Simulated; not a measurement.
# Structural relaxation of twisted h-SiC/h-AlN monolayer on bilayer, 27.80° (78 atoms), part 2 of 2

Aim: bring twisted h-SiC/h-AlN monolayer on bilayer, 27.80° (78 atoms) to a nearby minimum of the energy and see what moves.

Kohn-Sham DFT, PBE+D3(BJ), PAW (set soft_2), plane waves.

The cell: 26 Si, 26 C, 13 Al and 13 N. Only the Γ point is sampled, in a cell whose shortest periodic width is 10 Å.

So far. Step 3 (Relaxation): The relaxation changed the energy by -14.3 meV/atom, and atoms moved by 0.21 Å r.m.s., 0.97 Å at most.

### Step 4. Distances and neighbours after relaxation

Bonds before and after, by the cutoffs listed below:

```
pair  bonds before  bonds after  mean before (Å)  mean after (Å)  spread before (Å)  spread after (Å)
C-Si            78           78            1.799           1.802              0.013             0.010
Al-N            39           39            1.799           1.809              0.015             0.028
```

Normalised to the volume that the atoms fill. g(r), total and by pair (bins of 0.2 Å):

```
r (Å)  total   C-C  C-Si  C-Al   C-N  Si-Si  Si-Al
 1.70   1.82  0.00  6.15  0.00  0.00   0.00   0.00
 1.90   2.51  0.00  6.80  0.00  0.00   0.00   0.00
 2.10   0.00  0.00  0.00  0.00  0.00   0.00   0.00
 2.30   0.00  0.00  0.00  0.00  0.00   0.00   0.00
 2.50   0.00  0.00  0.00  0.00  0.00   0.00   0.00
 2.70   0.00  0.00  0.00  0.00  0.00   0.00   0.00
 2.90   0.25  0.00  0.58  0.37  0.38   0.00   0.37
 3.10   2.88  8.64  0.18  0.00  0.00   8.63   0.00
 3.30   0.26  0.00  0.00  0.30  0.29   0.85   0.59
 3.50   1.91  3.17  3.67  0.52  0.81   2.44   0.54
 3.70   0.73  0.25  1.35  0.92  0.23   0.00   0.08
 3.90   0.27  0.00  0.00  0.43  0.64   0.21   0.98
 4.10   0.34  0.00  0.00  0.56  0.57   0.00   0.58
 4.30   0.65  0.00  2.12  0.52  0.52   0.00   0.18
 4.50   0.21  0.00  0.00  0.32  0.47   0.31   0.48
 4.70   1.93  1.91  4.81  0.44  0.29   1.50   0.30
 4.90   0.29  0.00  0.00  0.54  0.41   0.00   0.81
 5.10   0.19  0.00  0.00  0.37  0.38   0.13   0.13
 5.30   0.84  2.02  0.00  0.34  0.80   1.79   0.69
 5.50   0.91  1.40  0.47  0.43  0.36   3.12   0.43
 5.70   0.60  2.13  0.86  0.19  0.10   0.48   0.10
 5.90   0.21  0.00  0.00  0.40  0.46   0.18   0.38
 6.10   0.41  0.00  1.03  0.59  0.34   0.00   0.38
 6.30   1.00  2.17  0.00  0.57  0.49   2.17   0.82
 6.50   0.96  0.00  2.08  0.74  0.72   0.00   0.54
 6.70   0.28  0.00  0.00  0.53  0.63   0.00   0.68
 6.90   0.47  0.00  0.82  0.48  0.61   0.00   0.58
 7.10   0.96  1.46  1.50  0.66  0.45   1.54   0.73
```

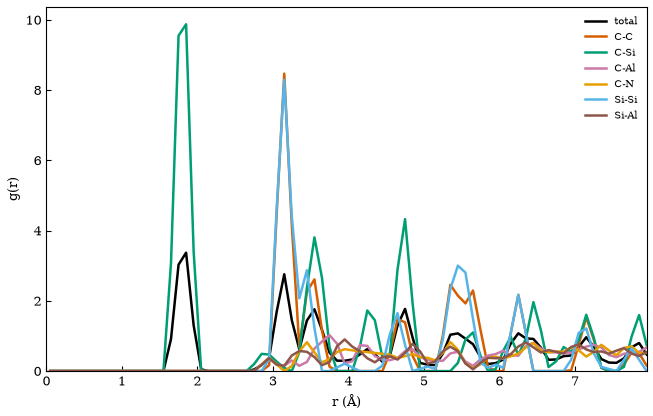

Pair distribution functions, lightly smoothed.

Bonds by pair of elements; cutoffs follow the first minimum of g(r), held within bounds set by covalent radii, and pairs that aren't listed don't count as bonded (cutoffs were set anew for this text, so counts can differ from the run's own analysis):

```
pair A-B  cutoff (Å)  bonds  mean length (Å)  spread (Å)  shortest (Å)  B about A  A about B
    C-Si        2.23     78             1.80        0.01          1.79          3          3
    Si-N        2.22      1             1.90           0          1.90      0.038      0.077
    Al-N        2.33     39             1.81       0.028          1.79          3          3
```

How many atoms have how many bonded neighbours:

```
element  mean   3  4
     Al     3  13  0
      C     3  26  0
      N  3.08  12  1
     Si  3.04  25  1
```

Bond angles (no mean is given where the spread exceeds 20°):

```
  angle  count  mean (°)  spread (°)
Si-C-Si     78       120         0.6
 C-Si-C     78       120         1.1
 N-Al-N     39       120         1.1
Al-N-Al     39       119         2.2
 C-Si-N      3       104           0
```

Bond length by coordination (bonds to H left out):

```
element  coordination  atoms  mean bond length (Å)
      N             3     12                  1.80
      N             4      1                  1.90
     Si             3     25                   1.8
     Si             4      1                  1.86
```

First main peaks of g(r), for some of the pairs, lie near 3.12 Å (C-C), 1.80 Å (C-Si) and 3.12 Å (Si-Si). Counting bonds as in the table, all Al atoms have 3, all C atoms have 3, 92 % of N atoms have 3 and 96 % of Si atoms have 3 bonded neighbours. The Si-C-Si angle averages 120° with a spread of 0.6°.

### Step 5. Single point at the relaxed geometry

The electronic structure is read at the final geometry, in a run of its own.

File input.yaml:

```yaml
crystal:
  lattice:
    - [11.2313, 0.0, 0.0]
    - [-5.61565, 9.72659, 0.0]
    - [0.0, 0.0, 18.58]
  atoms:
    - { symbol: Si, position: [0.12757, 0.17929, 0.33296] }
    - { symbol: C, position: [0.17936, 0.05173, 0.33048] }
    - { symbol: Si, position: [0.2059, 0.48847, 0.33637] }
    - { symbol: C, position: [0.25629, 0.359, 0.33591] }
    [... 68 atom lines left out ...]
    - { symbol: Al, position: [0.19926, 0.71594, 0.65024] }
    - { symbol: "N", position: [0.2569, 0.89393, 0.66818] }
    - { symbol: Al, position: [0.97331, 0.40899, 0.66994] }
    - { symbol: "N", position: [0.02633, 0.58876, 0.67151] }
    - { symbol: Al, position: [0.89867, 0.64142, 0.66858] }
    - { symbol: "N", position: [0.94773, 0.82057, 0.67041] }
kpoints:
  mp_grid: { grid: [1, 1, 1] }
hamiltonian:
  xc: pbe
  dispersion: d3bj
scf:
  occupations: { method: fixed }
output:
  forces: true
  populations: true
  dos:
    method: { smearing: { sigma: 0.15 } }
    de: 0.1
    projected:
      site_lists:
        Al: [Al]
        C: [C]
        "N": ["N"]
        Si: [Si]
        layer_1: [0, 1, 2, 3, 4, 5, 6, 7, 8, 9, 10, 11, 12, 13, 14, 15, 16, 17, 18, 19, 20, 21, 22, 23, 24, 25]
        layer_2: [26, 27, 28, 29, 30, 31, 32, 33, 34, 35, 36, 37, 38, 39, 40, 41, 42, 43, 44, 45, 46, 47, 48, 49, 50, 51]
        layer_3: [52, 53, 54, 55, 56, 57, 58, 59, 60, 61, 62, 63, 64, 65, 66, 67, 68, 69, 70, 71, 72, 73, 74, 75, 76, 77]
  eigenvalues: true
  write_density: true
  write_potential: true
  volumetric_format: npy
```

Launch:

```console
$ dft run input.yaml --threads 4 --pin off --max-ram 8192MiB --backend cpu --events-out ev --progress --plain --runs-dir out
```

Numbers of over 12 decimals in the logs are rounded to 6 here.

What it wrote:

```text
[...]
Crystal: 78 atoms, lattice volume = 2029.721 Å³
Basis set: ecut = 420 eV, 39681 PW (Γ), exchange–correlation on 160×160×250 points (8 copies of the dense FFT grid, shifted against one another)
Bands: 234, of which v1, the nominal top of the filled ones, is band 156 counted from 1 (155 counted from 0)
Symmetry: 1 space group operations
[...]
k-points: 1
[...]
SCF iter   1: F=—  HF=-35057.223730 eV  |F-HF|=—  |Δ(HF+E_count)|=         —  Δρ=2.66e-3  dr2=3.04e-1  ethr=1.77e-3  ⟨swp⟩=6.0  Hψ=1051  notcnv=0  defer=73
[...]
SCF iter   9: F=-35057.197200 eV  HF=-35057.197200 eV  |F-HF|=1.37e-9  |Δ(HF+E_count)|=   8.58e-8  Δρ=1.12e-6  dr2=3.00e-8  ethr=3.21e-11  ⟨swp⟩=36.0  Hψ=3029  notcnv=0
SCF 1 converged in 9 iterations: F = -35057.197200 eV  dr2 = 3.00e-8
[...]
WARN: The output density's exchange-correlation potential varies sharply where the density is thin. Do not read a vacuum level from v_tot or v_xc, or from such a field of the output density. On a cell that repeats whose density bears no net charge and no dipole along the vacuum's axis use v_es (v_loc + v_h of the components); [...]
SCF converged after 9 iterations
Free energy (F): -35057.197200 eV
[...]
Internal energy: -35057.197200 eV  (E = F + TS)
E sigma→0 (E₀):  -35057.197200 eV
Fermi energy:    0.662375 eV
[...]
--- Forces (eV/Å), atoms counted from 1 ---
  atom   1  Si     0.00182189     0.00197849    -0.00122877
  atom   2  C     -0.00024063    -0.00042434     0.00423638
  atom   3  Si     0.00025285     0.00049153    -0.00256404
  atom   4  C     -0.00025839    -0.00130038    -0.00217637
  atom   5  Si     0.00258106    -0.00169889    -0.00223619
  atom   6  C     -0.00200315     0.00107748    -0.00753085
  atom   7  Si    -0.00184833    -0.00449181    -0.00362847
  atom   8  C     -0.00054921     0.00156229     0.00297271
  atom   9  Si    -0.00136582     0.00041715     0.00036329
  atom  10  C      0.00388533     0.00439135     0.00305329
  atom  11  Si    -0.00043709     0.00089450    -0.00260314
  atom  12  C      0.00239841    -0.00320249     0.00315847
  atom  13  Si     0.00305215    -0.00566796     0.00088211
  atom  14  C     -0.00367202     0.00165031    -0.00327384
[...]
atom  77  Al     0.00130224    -0.00519335    -0.01576704
  atom  78  N     -0.00496189    -0.00260726     0.00932768
  max |Σ_I F_I| component: 1.79e-4 eV/Å
--- Band table (eV) ---
[...]
--- Löwdin populations: 78 sites ---
  site symbol       q [e]
     0     Si      2.8921
     1      C      4.9754
     2     Si      2.8827
[...]
77      N      6.0813
  spilling = 0.011508 (of n_electrons = 312.000000)
```

Wall time 23 s (4 threads of Arm Neoverse V1, shared host); peak memory 1.9 GiB.

The program notes that the exchange-correlation potential is rough where the density is thin.

Numbers from this run:

| Property | Result |
| --- | --- |
| free energy | -35057.1972 eV |
| free energy per atom | -449.4512 eV/atom |
| SCF cycles | 9 |
| r.m.s. force component | 0.00617 eV/Å |
| longest force | 0.02529 eV/Å |
| Fermi energy | 0.6624 eV |
| gap (highest filled to lowest empty level) | 1.953 eV |
| spilling of the projection | 0.01151 |

Löwdin charges by element and coordination (they lack the spilled electrons, 0.046 e an atom on average):

```
element  coordination  atoms  mean charge (e)  spread  least    most
     Al           all     13             1.15  0.0066   1.14    1.16
      C           all     26           -0.988  0.0125  -1.01  -0.972
      N           all     13            -1.08  0.0198  -1.09   -1.01
      N             3     12            -1.08  0.0049  -1.09   -1.07
      N             4      1            -1.01       0  -1.01   -1.01
     Si           all     26             1.09  0.0281   1.05    1.16
     Si             3     25             1.08   0.025   1.05    1.12
     Si             4      1             1.16       0   1.16    1.16
```

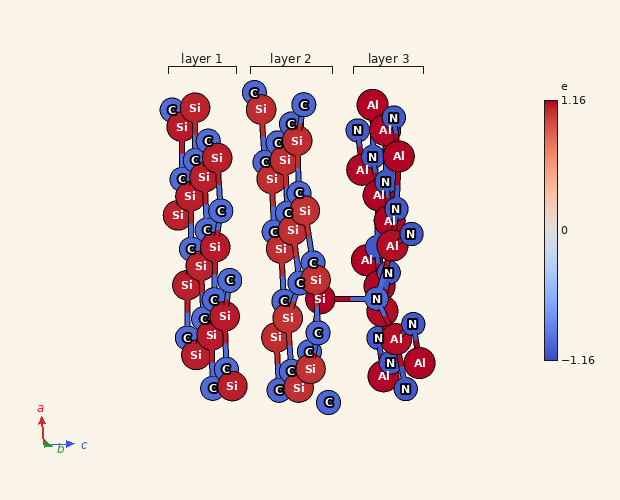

Atoms coloured by Löwdin charge. Bonds to atoms that aren't drawn are left out. Some periodic images of atoms are drawn too.

By region:

```
 region  atoms  mean length of the force (eV/Å)
layer 1     26                            0.005
layer 2     26                            0.007
layer 3     26                            0.016
```

States in the cell by windows of 1 eV, zero at the Fermi level; the larger projections on atomic orbitals stand beside the total:

```
from (eV)  to (eV)  total  layer 1   C p  layer 2  layer 3  Si p   N p
      -10       -9    0.0      0.0   0.0      0.0      0.0   0.0   0.0
       -9       -8   10.6      9.7   5.5      0.9      0.0   1.4   0.0
       -8       -7   13.4      2.3   6.7     10.7      0.3   1.7   0.2
       -7       -6    0.0      0.0   0.0      0.0      0.0   0.0   0.0
       -6       -5   25.0     12.5   9.8      5.8      6.5   4.0   4.4
       -5       -4   40.1     14.6  17.3     16.0      9.2   9.8   6.2
       -4       -3   36.7     15.6  15.7      9.5     11.2   8.6   8.2
       -3       -2   34.8      5.4  12.6     12.8     16.3   5.2  12.1
       -2       -1   40.9     11.5  15.7      9.3     19.4   4.9  16.6
       -1        0   30.6      4.7  13.1     11.5     13.5   3.1  12.1
        0        1    1.8      0.2   0.9      0.8      0.7   0.1   0.7
        1        2    6.2      4.4   1.2      1.1      0.3   4.2   0.1
        2        3   13.8      6.2   2.1      4.6      1.8   7.9   0.2
        3        4   20.2      7.6   3.1      6.6      2.0   7.0   0.4
        4        5   42.9     17.6   6.9      8.4      8.1   9.3   1.2
```

With fixed occupations the program's Fermi level is the highest filled level; weight inside the gap is the broadening of levels at its edges.

Between -16 and -10 eV lie 78 more states.

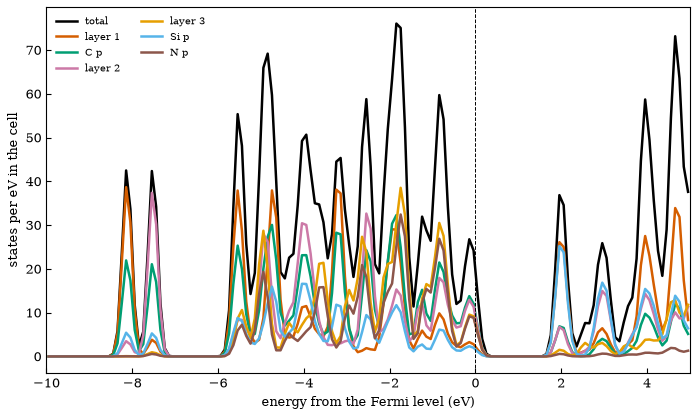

Total and projected density of states, with the broadening of the input.

The levels nearest the highest filled one (over half full), pooled over k-points and spins:

```
level less the highest filled one (eV)  occupation
                                -0.476           2
                                -0.222           2
                                -0.221           2
                               -0.0805           2
                               -0.0797           2
                                     0           2
                                  1.95           0
                                  1.95           0
                                  2.00           0
                                  2.01           0
                                  2.01           0
                                  2.12           0
```

Planar average of the electrostatic potential energy along the normal, with the Fermi level as zero, after a running mean with a triangular window 4 Å wide at its base:

```
height (Å)  potential energy (eV)
       0.0                   4.93
       0.7                   4.89
       1.5                   4.85
       2.2                   4.80
       3.0                   4.71
       3.7                   4.20
       4.5                   1.59
       5.2                  -3.15
       5.9                  -7.17
       6.7                  -6.71
       7.4                  -4.58
       8.2                  -4.75
       8.9                  -6.84
       9.5                  -6.50
      10.3                  -3.35
      11.0                  -1.56
      11.7                  -2.56
      12.5                  -3.44
      13.2                  -1.18
      14.0                   2.17
      14.7                   4.43
      15.5                   5.01
      16.2                   5.05
      16.9                   5.02
      17.7                   4.98
      18.4                   4.94
```

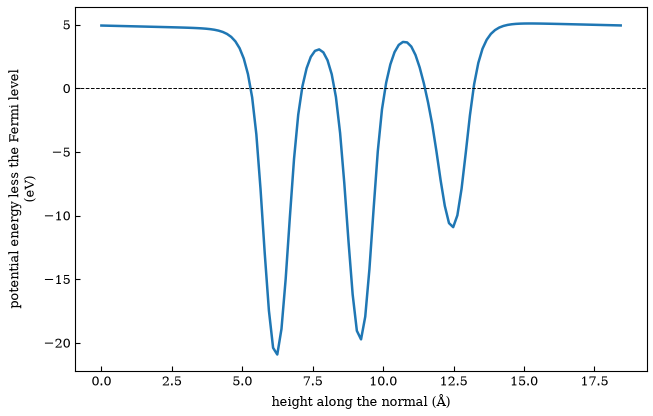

Planar average of the electrostatic potential energy; the dashed line is the Fermi level.

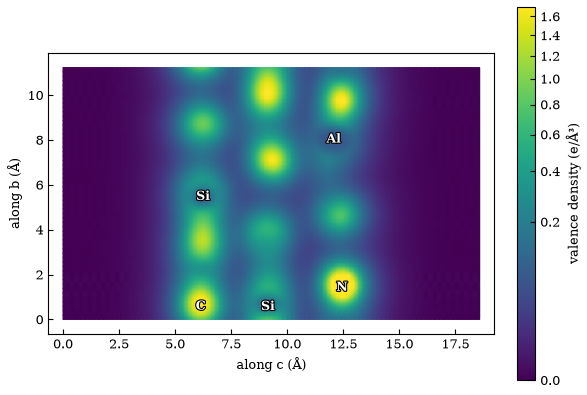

Valence density in the cb plane at fractional x = 0.199, with atoms of C and Si and N and Al within 0.2 Å of it. It is the smooth field of the valence electrons, not physical close to the nuclei. The colour scale is stretched toward low values.

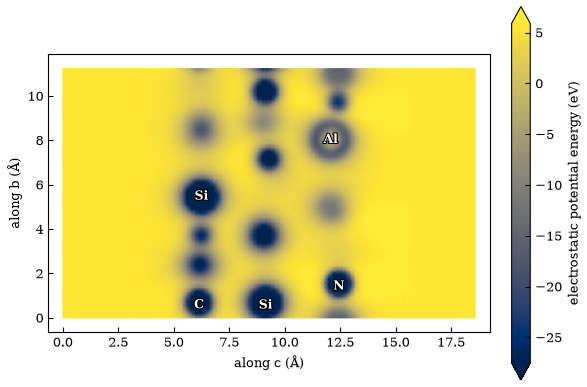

Electrostatic potential energy in the cb plane at fractional x = 0.199, with atoms of C and Si and N and Al within 0.2 Å of it. With pseudopotentials it is smooth inside the atoms' cores, unlike the true potential.

Mean Löwdin charges: Al +1.15, C -0.99, N -1.08, Si +1.09 e (they miss 1.2 % of the electrons, so they add up to more than the cell's charge). The potential slopes across the vacuum by 0.054 eV/Å: the slab bears a dipole, and with periodic images along the normal there is no flat vacuum level to read.

Local excerpt of 14 atoms (numbers count through the whole input) about Si29, whose charge lies farthest from its element's mean; x, y, z are measured from there.

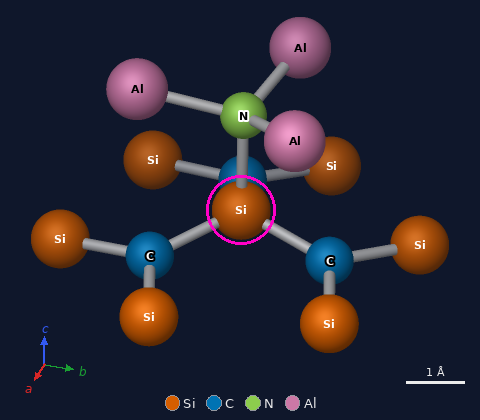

The atoms of the table, within 3.2 Å (arrows a, b, c point along x, y, z); some may hide others; the central atom is ringed.

```
atom      x      y      z  distance (Å)  bonds  Löwdin charge (e)
Si29   0.00   0.00   0.00          0.00      4               1.16
 C32   0.45   1.74  -0.44          1.84      3              -1.01
 C50  -1.73  -0.48  -0.44          1.84      3              -1.01
 C30   1.28  -1.26  -0.44          1.85      3              -1.01
 N68   0.00   0.00   1.90          1.90      4              -1.01
Al73  -1.78   0.48   2.35          2.99      3               1.14
Al67   0.48  -1.79   2.35          2.99      3               1.14
Al65   1.31   1.30   2.36          2.99      3               1.14
Si35   3.00  -0.76  -0.61          3.15      3               1.05
Si31  -0.85   2.98  -0.61          3.16      3               1.05
Si47  -2.16  -2.22  -0.61          3.16      3               1.05
Si37   2.15   2.24  -0.65          3.18      3               1.05
Si49  -3.02   0.74  -0.65          3.18      3               1.05
Si27   0.87  -2.99  -0.65          3.18      3               1.05
```

The column of bonds counts only the pairs C-Si within 2.23 Å, Si-N within 2.22 Å, Al-N within 2.33 Å; other neighbours, such as metal atoms beside each other in a compound, aren't counted, and periodic images can show an atom twice.

### Step 6. With basis.ecutrho_ratio = 12

Changed here: basis.ecutrho_ratio = 12.

Changes to input.yaml since step 5:

```diff
@@ -6,3 +6,3 @@
   atoms:
-    [... the 78 atom lines of step 5 ...]
+    [... the 78 atom lines of step 2 ...]
 kpoints:
@@ -30,4 +30,3 @@
   eigenvalues: true
-  write_density: true
-  write_potential: true
-  volumetric_format: npy
+basis:
+  ecutrho_ratio: 12
```

What it wrote:

```text
[...]
Crystal: 78 atoms, lattice volume = 2029.721 Å³
Basis set: ecut = 420 eV, 39681 PW (Γ), exchange–correlation on 270×270×432 points (8 copies of the dense FFT grid, shifted against one another)
Bands: 234, of which v1, the nominal top of the filled ones, is band 156 counted from 1 (155 counted from 0)
Symmetry: 1 space group operations
[...]
k-points: 1
[...]
SCF iter   1: F=—  HF=-35056.096901 eV  |F-HF|=—  |Δ(HF+E_count)|=         —  Δρ=2.47e-3  dr2=2.08e-1  ethr=1.77e-3  ⟨swp⟩=6.0  Hψ=1020  notcnv=0  defer=73
[...]
SCF iter   8: F=—  HF=-35056.082995 eV  |F-HF|=—  |Δ(HF+E_count)|=   1.66e-8  Δρ=2.39e-6  dr2=1.05e-7  ethr=5.64e-10  ⟨swp⟩=2.0  Hψ=317  notcnv=0  defer=72
SCF iter   9: F=-35056.082995 eV  HF=-35056.082995 eV  |F-HF|=8.37e-10  |Δ(HF+E_count)|=   7.20e-8  Δρ=6.28e-7  dr2=1.08e-8  ethr=3.21e-11  ⟨swp⟩=26.0  Hψ=2254  notcnv=0
SCF 1 converged in 9 iterations: F = -35056.082995 eV  dr2 = 1.08e-8
[...]
SCF converged after 9 iterations
Free energy (F): -35056.082995 eV
[...]
Internal energy: -35056.082995 eV  (E = F + TS)
E sigma→0 (E₀):  -35056.082995 eV
Fermi energy:    0.603883 eV
[...]
Σ components = -35056.082995   (vs F -35056.082995, Δ=0.00e0)
--- Forces (eV/Å), atoms counted from 1 ---
  atom   1  Si    -0.35598355    -0.07440643     0.11615362
  atom   2  C      0.24761454    -0.07643215    -0.02184723
  atom   3  Si    -0.04783486    -0.51650456     0.12445209
  atom   4  C     -0.17822967     0.37340550    -0.07523649
[...]
atom  78  N     -0.06777086    -0.42375090     0.07597386
  max |Σ_I F_I| component: 2.53e-4 eV/Å
--- Band table (eV) ---
[...]
--- Löwdin populations: 78 sites ---
  site symbol       q [e]
     0     Si      2.8893
     1      C      4.9884
     2     Si      2.8935
[...]
77      N      6.0891
  spilling = 0.011364 (of n_electrons = 312.000000)
```

Elapsed: 30 s, on 4 threads; peak memory 4.5 GiB.

Geometry and reference: those of the single point at the start.

Forces differ from those of the single point at the start by 0.005 meV/Å r.m.s., 0.0015 % of their size. It took 1.4 times the reference's time (shared host, so rough).

### Step 7. Results

| Quantity | Value |
| --- | --- |
| energy change in the relaxation | -14.29 meV/atom |
| r.m.s. displacement | 0.213 Å |
| largest displacement | 0.971 Å |
| free energy per atom | -449.4512 eV/atom |
| r.m.s. force component | 0.00617 eV/Å |
| gap (highest filled to lowest empty level) | 1.953 eV |
| wall time of the 4 DFT runs | 3.1 min |

What this shows: Relaxation lowers the energy by 14.3 meV/atom and moves atoms by 0.21 Å r.m.s.; the r.m.s. force component goes from 0.32 to 0.0062 eV/Å, and the gap from 2.08 to 1.95 eV. By the final cutoffs 0 of 117 bonded pairs parted and 1 joined. From the first step to the last the energy fell by 1.114 eV, and the largest move was 0.97 Å (N68). The Al-N bonds change most in mean length: from 1.799 Å (spread 0.015) to 1.809 Å (spread 0.028). Counting bonds as in the table, all Al atoms have 3, all C atoms have 3, 92 % of N atoms have 3 and 96 % of Si atoms have 3 bonded neighbours. The highest filled and lowest empty levels differ by 1.95 eV at Γ alone; the mesh holds the band edges only if they fold onto it, so the gap at this level can be narrower or closed, while semilocal functionals tend to narrow gaps against experiment.

What to keep in mind: The slab bears a dipole and has periodic images along its normal, so a spurious field crosses the vacuum.

[Logs are printed without paths, hosts, clocks, repeated set-up lines and the standing remarks that a program may print on its own settings, such as how far it seeks lower states.]

[Hosts, paths, dates, database ids (printed as entryN), source tags and the programs' standing remarks are cut or masked in the printed files.]
